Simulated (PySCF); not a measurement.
**Run report: CH4BFO, geometry relaxation (part 1 of 3)**

The run: geometry relaxation of CH4BFO. Method and program: BLYP/3-21G, RKS (PySCF 2.14.0).

The geometry comes from this level: PBE0-D4/def2-TZVP. Figures and captions count atoms from 1; the log counts them from 0 in places.

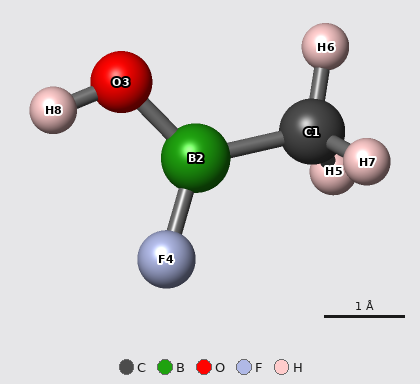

Fig. 1: The input geometry (ball-and-stick view, seen at a tilt; atoms are numbered from 1 in the order of the input). Bond lengths as drawn: B–C 1.56 Å, B–F 1.34 Å, B–O 1.35 Å, C–H 1.09 Å and H–O 0.96 Å.

**The input (run.py)**
```python
from pyscf import gto, dft
from pyscf.geomopt.geometric_solver import kernel as optimise

mol = gto.Mole()
mol.atom = '''
C     -0.709781     1.696029    -0.525911
B      0.613405    -0.880045     0.006992
O     -0.096376    -2.400519     1.936402
F      2.524107    -1.650298    -1.473797
H     -1.485892     1.719084    -2.442282
H     -2.227609     2.095706     0.806724
H      0.666506     3.237101    -0.445031
H      0.890061    -3.924961     2.031456
'''
mol.charge = 0
mol.basis = '3-21g'
mol.max_memory = 1860
mol.unit = 'bohr'
mol.verbose = 3
mol.build()

ks = dft.RKS(mol, xc='blyp')
ks.conv_tol = 1e-10
ks.grids.level = 4
converged, mol_eq = optimise(ks, maxsteps=60, convergence_set='GAU_TIGHT')
print('converged:', converged)
print(mol_eq.tostring())

ks.reset(mol_eq)
mol = mol_eq
ks.kernel()
if not ks.converged:
    ks = ks.newton().run(ks.mo_coeff, ks.mo_occ)
e_final = ks.e_tot
print(f'total energy: {e_final:.8f} hartree')
```

Run on 1 thread of Arm Neoverse V2, 24 GiB of memory available, shared host.

Launched with:
```bash
OMP_NUM_THREADS=1 python run.py
```

**The program's output**
```
#|     Arguments passed to driver run_optimizer():      |#
convergence_set           GAU_TIGHT
customengine              <pyscf.geomopt.geometric_solver.PySCFEngine object>
maxiter                   60
----------------------------------------------------------
Custom engine selected.
Bonds will be generated from interatomic distances less than 1.20 times sum of covalent radii
24 internal coordinates being used (instead of 24 Cartesians)
Internal coordinate system (atoms numbered from 1):
Distance 1-2
Distance 1-5
Distance 1-6
Distance 1-7
Distance 2-3
Distance 2-4
Distance 3-8
Angle 2-1-5
Angle 2-1-6
Angle 2-1-7
Angle 5-1-6
Angle 5-1-7
Angle 6-1-7
Angle 1-2-4
Angle 3-2-4
Angle 2-3-8
Out-of-Plane 2-1-3-4
Dihedral 5-1-2-3
Dihedral 5-1-2-4
Dihedral 6-1-2-3
Dihedral 6-1-2-4
Dihedral 7-1-2-3
Dihedral 7-1-2-4
Dihedral 1-2-3-8
Dihedral 4-2-3-8
Translation-X 1-8
Translation-Y 1-8
Translation-Z 1-8
Rotation-A 1-8
Rotation-B 1-8
Rotation-C 1-8
<class 'geometric.internal.Distance'> : 7
<class 'geometric.internal.Angle'> : 9
<class 'geometric.internal.OutOfPlane'> : 1
<class 'geometric.internal.Dihedral'> : 8
<class 'geometric.internal.TranslationX'> : 1
<class 'geometric.internal.TranslationY'> : 1
<class 'geometric.internal.TranslationZ'> : 1
<class 'geometric.internal.RotationA'> : 1
<class 'geometric.internal.RotationB'> : 1
<class 'geometric.internal.RotationC'> : 1
> ===== Optimization Info: ====
> Job type: Energy minimization
> Maximum number of optimization cycles: 60
> Initial / maximum trust radius (Angstrom): 0.100 / 0.300
> Convergence Criteria:
> Will converge when all 5 criteria are reached:
>  |Delta-E| < 1.00e-06
>  RMS-Grad  < 1.00e-05
>  Max-Grad  < 1.50e-05
>  RMS-Disp  < 4.00e-05
>  Max-Disp  < 6.00e-05
> === End Optimization Info ===

Geometry optimization cycle 1
Cartesian coordinates (Angstrom)
 Atom        New coordinates             dX        dY        dZ
   C  -0.375600   0.897500  -0.278300    0.000000 -0.000000  0.000000
   B   0.324600  -0.465700   0.003700    0.000000  0.000000  0.000000
   O  -0.051000  -1.270300   1.024700    0.000000  0.000000  0.000000
   F   1.335700  -0.873300  -0.779900    0.000000  0.000000  0.000000
   H  -0.786300   0.909700  -1.292400    0.000000  0.000000  0.000000
   H  -1.178800   1.109000   0.426900    0.000000  0.000000  0.000000
   H   0.352700   1.713000  -0.235500   -0.000000  0.000000  0.000000
   H   0.471000  -2.077000   1.075000   -0.000000  0.000000  0.000000
converged SCF energy = -239.17711722339
--------------- RKS_Scanner gradients ---------------
         x                y                z
0 C     0.0005634985     0.0018330144    -0.0020303927
1 B     0.0143635891    -0.0278559622     0.0057062558
2 O     0.0260825723    -0.0108198722    -0.0199732023
3 F    -0.0279236501     0.0122131402     0.0209276798
4 H     0.0036998197    -0.0008428962     0.0071538923
5 H     0.0054457701    -0.0016783527    -0.0045808774
6 H    -0.0045677121    -0.0066718301    -0.0005018343
7 H    -0.0176525503     0.0338461742    -0.0067229831
----------------------------------------------
cycle 1: E = -239.177117223  dE = -239.177  norm(grad) = 0.0726142
Step    0 : Gradient = 2.567e-02/3.876e-02 (rms/max) Energy = -239.1771172234
Hessian Eigenvalues: 2.30000e-02 2.30000e-02 2.61025e-02 ... 5.43657e-01 5.50084e-01 5.66333e-01

Geometry optimization cycle 2
Cartesian coordinates (Angstrom)
 Atom        New coordinates             dX        dY        dZ
   C  -0.377749   0.907523  -0.283593   -0.002149  0.010023 -0.005293
   B   0.354317  -0.464217  -0.029720    0.029717  0.001482 -0.033420
   O  -0.055855  -1.266265   1.026626   -0.004855  0.004035  0.001926
   F   1.392020  -0.889220  -0.829062    0.056320 -0.015920 -0.049163
   H  -0.812264   0.937206  -1.300831   -0.025964  0.027506 -0.008431
   H  -1.183209   1.094091   0.442964   -0.004409 -0.014909  0.016064
   H   0.339041   1.749046  -0.232635   -0.013659  0.036046  0.002865
   H   0.435039  -2.127247   1.152268   -0.035961 -0.050247  0.077268
converged SCF energy = -239.181549974868
--------------- RKS_Scanner gradients ---------------
         x                y                z
0 C    -0.0019120728     0.0006713747     0.0015404319
1 B     0.0038354698    -0.0033650109    -0.0015817462
2 O     0.0008428708    -0.0012080913     0.0000157228
3 F    -0.0006580272     0.0016168316    -0.0005097022
4 H     0.0002806290    -0.0002788739     0.0001289825
5 H    -0.0002632836     0.0008111165    -0.0003301214
6 H     0.0001098046    -0.0003956103    -0.0000269162
7 H    -0.0022187324     0.0021746275     0.0007420911
----------------------------------------------
cycle 2: E = -239.181549975  dE = -0.00443275  norm(grad) = 0.00720236
Step    1 : Displace = 5.160e-02/9.815e-02 (rms/max) Trust = 1.000e-01 (=) Grad = 2.546e-03/5.342e-03 (rms/max) E (change) = -239.1815499749 (-4.433e-03) Quality = 0.943
Hessian Eigenvalues: 2.30000e-02 2.30000e-02 2.61025e-02 ... 5.20538e-01 5.50132e-01 5.66456e-01

Geometry optimization cycle 3
Cartesian coordinates (Angstrom)
 Atom        New coordinates             dX        dY        dZ
   C  -0.377930   0.914247  -0.288592   -0.000181  0.006724 -0.004999
   B   0.336342  -0.460553  -0.013280   -0.017975  0.003664  0.016440
   O  -0.053238  -1.282956   1.036277    0.002617 -0.016691  0.009651
   F   1.376114  -0.894069  -0.808569   -0.015906 -0.004849  0.020494
   H  -0.809211   0.940695  -1.308158    0.003053  0.003489 -0.007327
   H  -1.185032   1.107340   0.434778   -0.001823  0.013248 -0.008186
   H   0.343132   1.753238  -0.239046    0.004091  0.004193 -0.006412
   H   0.459751  -2.139276   1.134430    0.024712 -0.012030 -0.017838
converged SCF energy = -239.181632546414
--------------- RKS_Scanner gradients ---------------
         x                y                z
0 C     0.0001768235     0.0010288973    -0.0009857035
1 B    -0.0010604976     0.0003520450     0.0008844788
2 O     0.0019617384    -0.0016403727    -0.0008746046
3 F    -0.0010645607     0.0005356761     0.0007518552
4 H    -0.0000979859     0.0002706354    -0.0005362922
5 H     0.0001988632    -0.0002439549    -0.0000299137
6 H     0.0002467522     0.0005138751    -0.0002147800
7 H    -0.0003371288    -0.0007880372     0.0009695462
----------------------------------------------
cycle 3: E = -239.181632546  dE = -8.25715e-05  norm(grad) = 0.00398726
Step    2 : Displace = 2.006e-02/3.352e-02 (rms/max) Trust = 1.414e-01 (+) Grad = 1.410e-03/2.703e-03 (rms/max) E (change) = -239.1816325464 (-8.257e-05) Quality = 0.488
Hessian Eigenvalues: 2.30000e-02 2.30000e-02 2.61025e-02 ... 5.18762e-01 5.44938e-01 6.19806e-01

Geometry optimization cycle 4
Cartesian coordinates (Angstrom)
 Atom        New coordinates             dX        dY        dZ
   C  -0.376648   0.910402  -0.287103    0.001282 -0.003844  0.001489
   B   0.341372  -0.460929  -0.018611    0.005030 -0.000376 -0.005331
   O  -0.060010  -1.271321   1.034595   -0.006772  0.011635 -0.001682
   F   1.382343  -0.901399  -0.810029    0.006229 -0.007330 -0.001460
   H  -0.811124   0.938494  -1.304696   -0.001913 -0.002201  0.003461
   H  -1.182511   1.097750   0.439351    0.002522 -0.009590  0.004573
   H   0.341453   1.751107  -0.235435   -0.001679 -0.002131  0.003611
   H   0.453393  -2.127541   1.132155   -0.006358  0.011735 -0.002275
converged SCF energy = -239.181702074964
--------------- RKS_Scanner gradients ---------------
         x                y                z
0 C    -0.0001030839    -0.0000022549     0.0001117519
1 B    -0.0004003520    -0.0004810009     0.0008040019
2 O     0.0003947689     0.0003386487    -0.0006869052
3 F     0.0000340045     0.0001496534    -0.0001439956
4 H     0.0000093856    -0.0000401357    -0.0001621408
5 H     0.0000247936    -0.0000211580    -0.0000124520
6 H     0.0001526472     0.0000633424    -0.0000269377
7 H    -0.0000851413     0.0000165131     0.0000827148
----------------------------------------------
cycle 4: E = -239.181702075  dE = -6.95286e-05  norm(grad) = 0.00138544
Step    3 : Displace = 9.288e-03/1.341e-02 (rms/max) Trust = 1.414e-01 (=) Grad = 4.898e-04/1.019e-03 (rms/max) E (change) = -239.1817020750 (-6.953e-05) Quality = 1.066
Hessian Eigenvalues: 2.30000e-02 2.30000e-02 2.61025e-02 ... 5.16011e-01 5.55991e-01 6.38280e-01

Geometry optimization cycle 5
Cartesian coordinates (Angstrom)
 Atom        New coordinates             dX        dY        dZ
   C  -0.376349   0.910117  -0.287294    0.000299 -0.000285 -0.000192
   B   0.341590  -0.461218  -0.018835    0.000218 -0.000290 -0.000224
   O  -0.061575  -1.270541   1.035523   -0.001565  0.000780  0.000928
   F   1.382726  -0.904231  -0.808636    0.000383 -0.002832  0.001393
   H  -0.811636   0.938888  -1.304281   -0.000512  0.000394  0.000416
   H  -1.182060   1.096783   0.439587    0.000451 -0.000967  0.000236
   H   0.340815   1.751302  -0.235217   -0.000638  0.000194  0.000219
   H   0.452238  -2.126781   1.132553   -0.001156  0.000760  0.000398
converged SCF energy = -239.181704028572
--------------- RKS_Scanner gradients ---------------
         x                y                z
0 C    -0.0000586154    -0.0000032169     0.0000667729
1 B    -0.0001785661    -0.0001808994     0.0003342812
2 O     0.0000866930     0.0001958522    -0.0002435277
3 F     0.0001283512     0.0000093650    -0.0001392561
4 H     0.0000184607    -0.0000088422    -0.0000189376
5 H     0.0000077622     0.0000148014    -0.0000215505
6 H     0.0000219212    -0.0000041154    -0.0000129360
7 H     0.0000021957    -0.0000012369     0.0000012325
----------------------------------------------
cycle 5: E = -239.181704029  dE = -1.95361e-06  norm(grad) = 0.000572352
Step    4 : Displace = 1.246e-03/2.189e-03 (rms/max) Trust = 2.000e-01 (+) Grad = 2.024e-04/4.199e-04 (rms/max) E (change) = -239.1817040286 (-1.954e-06) Quality = 1.155
Hessian Eigenvalues: 2.29990e-02 2.30000e-02 2.61025e-02 ... 5.18171e-01 5.29443e-01 6.60796e-01

Geometry optimization cycle 6
Cartesian coordinates (Angstrom)
 Atom        New coordinates             dX        dY        dZ
   C  -0.376197   0.909884  -0.287402    0.000152 -0.000234 -0.000108
   B   0.341161  -0.461593  -0.018374   -0.000429 -0.000374  0.000461
   O  -0.062990  -1.270361   1.036675   -0.001416  0.000180  0.001152
   F   1.382224  -0.906195  -0.807073   -0.000502 -0.001964  0.001563
   H  -0.811800   0.938818  -1.304199   -0.000164 -0.000069  0.000082
   H  -1.181865   1.096407   0.439643    0.000196 -0.000376  0.000055
   H   0.340770   1.751164  -0.235133   -0.000045 -0.000138  0.000084
   H   0.450765  -2.126694   1.133715   -0.001473  0.000087  0.001162
converged SCF energy = -239.18170425625
--------------- RKS_Scanner gradients ---------------
         x                y                z
0 C     0.0000003824    -0.0000098946     0.0000086377
1 B    -0.0000204107     0.0000288958     0.0000025517
2 O    -0.0000189026     0.0000147063     0.0000095352
3 F     0.0000532295    -0.0000129974    -0.0000409228
4 H     0.0000030503     0.0000053052     0.0000102969
5 H    -0.0000009015     0.0000057631    -0.0000053706
6 H    -0.0000120021    -0.0000031274    -0.0000007752
7 H     0.0000244520    -0.0000082700    -0.0000177669
----------------------------------------------
cycle 6: E = -239.181704256  dE = -2.27678e-07  norm(grad) = 9.00831e-05
Step    5 : Displace = 5.488e-04/8.961e-04 (rms/max) Trust = 2.828e-01 (+) Grad = 3.185e-05/6.839e-05 (rms/max) E (change) = -239.1817042562 (-2.277e-07) Quality = 0.605
Hessian Eigenvalues: 2.29847e-02 2.30000e-02 2.61023e-02 ... 5.22503e-01 5.48980e-01 6.39875e-01

Geometry optimization cycle 7
Cartesian coordinates (Angstrom)
 Atom        New coordinates             dX        dY        dZ
   C  -0.376202   0.909618  -0.287321   -0.000005 -0.000266  0.000081
   B   0.340544  -0.462060  -0.017649   -0.000617 -0.000467  0.000725
   O  -0.064242  -1.270297   1.037723   -0.001251  0.000064  0.001048
   F   1.381525  -0.907554  -0.805769   -0.000700 -0.001359  0.001304
   H  -0.811725   0.938449  -1.304154    0.000075 -0.000369  0.000045
   H  -1.181910   1.096477   0.439618   -0.000045  0.000070 -0.000024
   H   0.340969   1.750725  -0.235085    0.000200 -0.000439  0.000049
   H   0.449170  -2.126786   1.135137   -0.001595 -0.000091  0.001422
converged SCF energy = -239.181704231896
--------------- RKS_Scanner gradients ---------------
         x                y                z
0 C     0.0000157475    -0.0000038492    -0.0000127194
1 B     0.0000460727     0.0000663703    -0.0000981153
2 O    -0.0000284229    -0.0000473714     0.0000673448
3 F    -0.0000037443    -0.0000023378     0.0000125377
4 H    -0.0000040072     0.0000078956     0.0000099706
5 H    -0.0000026407    -0.0000024879     0.0000028078
6 H    -0.0000143054     0.0000027834     0.0000033044
7 H     0.0000205294    -0.0000014081    -0.0000188017
----------------------------------------------
cycle 7: E = -239.181704232  dE = 2.43535e-08  norm(grad) = 0.000159818
Step    6 : Displace = 1.453e-04/2.365e-04 (rms/max) Trust = 2.828e-01 (=) Grad = 5.650e-05/1.271e-04 (rms/max) E (change) = -239.1817042319 (+2.435e-08) Quality = -0.260
Poor-quality step dominated by net translation/rotation detected; will project out net forces and torques past this point.
Hessian Eigenvalues: 5.12114e-03 2.30000e-02 2.30072e-02 ... 5.21020e-01 5.67387e-01 8.09581e-01
```

Time and hardware: the PySCF run behind this (8 atoms in its input) took 72 s (wall time) on one thread of Arm Neoverse V2. The machine was shared with other jobs.
